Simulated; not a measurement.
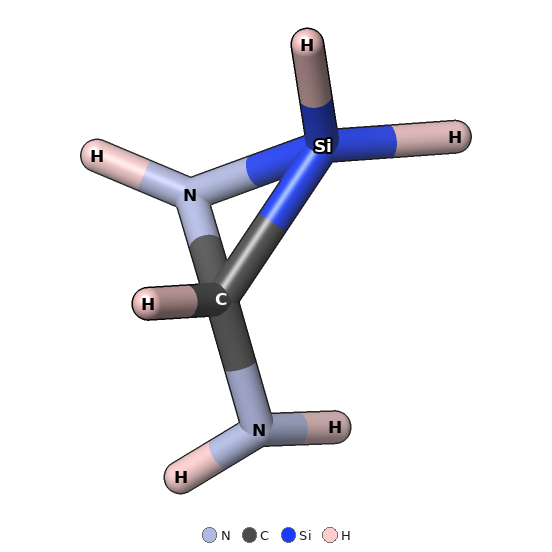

The picture shows the input geometry.

Input:

```yaml
crystal:
  periodic: [false, false, false]
  atoms:
    - {symbol: N, position_ang: [-0.915137, 1.090394, 0.888846]}
    - {symbol: C, position_ang: [0.219616, 0.440378, 0.325927]}
    - {symbol: N, position_ang: [0.195868, 0.052999, -1.123083]}
    - {symbol: Si, position_ang: [0.386501, -1.332664, -0.119837]}
    - {symbol: H, position_ang: [-1.767245, 0.578843, 0.701078]}
    - {symbol: H, position_ang: [-1.028506, 2.019767, 0.497386]}
    - {symbol: H, position_ang: [1.144096, 0.928090, 0.640081]}
    - {symbol: H, position_ang: [0.885229, 0.468574, -1.733005]}
    - {symbol: H, position_ang: [-0.737819, -2.295692, -0.114096]}
    - {symbol: H, position_ang: [1.700496, -2.001788, 0.039603]}
basis:
  gaussian: {orbitals: "6-31G*"}
hamiltonian: {xc: {name: PBE}, dispersion: d3bj}
md: {timestep: 0.5 fs, n_steps: 20, ensemble: nve, temperature: 1000, initial_velocities: maxwell_boltzmann, seed: 405}
```

It was started with:

```sh
dft run in.yaml --threads 2 --pin off --events-out ev --progress --plain --max-ram 4352MiB
```

Result (its end):

```
mean field -11980.63842236 eV, -440.2803412535 hartree, gradient 1.4e-5 eV, S^2 0.000000; 1 other end points of the search recorded, 0 dependent functions left out
the calculation of the forces begins
reference -11980.63845351 eV, -440.2803423981 hartree; 20, 20 occupied and 56, 56 virtual orbitals, 997 factors
md step    20: t =    10.00 fs  T =   488.9 K  F+E_penalty+E_count = -11980.82962903 eV  E_kin = 0.505596 eV  conserved = -11980.32403281 eV  (52 SCF iters)
Total energy: -11980.82966017 eV, -440.2873691134 hartree
Atom 0 at    -0.942693     1.158321     0.963431 Å, force     0.591929    -0.703156    -1.072370 eV/Å
Atom 1 at     0.226448     0.517442     0.350784 Å, force     0.717498    -0.685421    -0.665645 eV/Å
Atom 2 at     0.205940     0.022938    -1.153937 Å, force    -0.691808     0.729055     1.059709 eV/Å
Atom 3 at     0.393958    -1.385360    -0.140331 Å, force     0.565153     1.454806     0.845703 eV/Å
Atom 4 at    -1.729906     0.506703     0.919144 Å, force    -0.170527    -0.271615     0.175709 eV/Å
Atom 5 at    -1.179316     1.829478     0.234635 Å, force    -0.455335     0.904036    -0.076855 eV/Å
Atom 6 at     1.106829     1.218665     0.539613 Å, force    -0.496874    -1.237539    -0.027982 eV/Å
Atom 7 at     0.987602     0.332052    -1.705277 Å, force     0.663609     0.699877    -0.443467 eV/Å
Atom 8 at    -0.787615    -2.177112    -0.520369 Å, force    -0.133879    -0.795723     0.502956 eV/Å
Atom 9 at     1.752418    -1.988207     0.230434 Å, force    -0.589764    -0.094321    -0.297758 eV/Å
Dipole moment:     0.128898    -0.099189    -0.218925 e Å
```

The calculation finished and met its thresholds.

Time and hardware: the run behind this (10 atoms in its input) needed 29 s of wall time on 2 threads of Arm Neoverse V1. The host was shared with other jobs. The program was a development build.
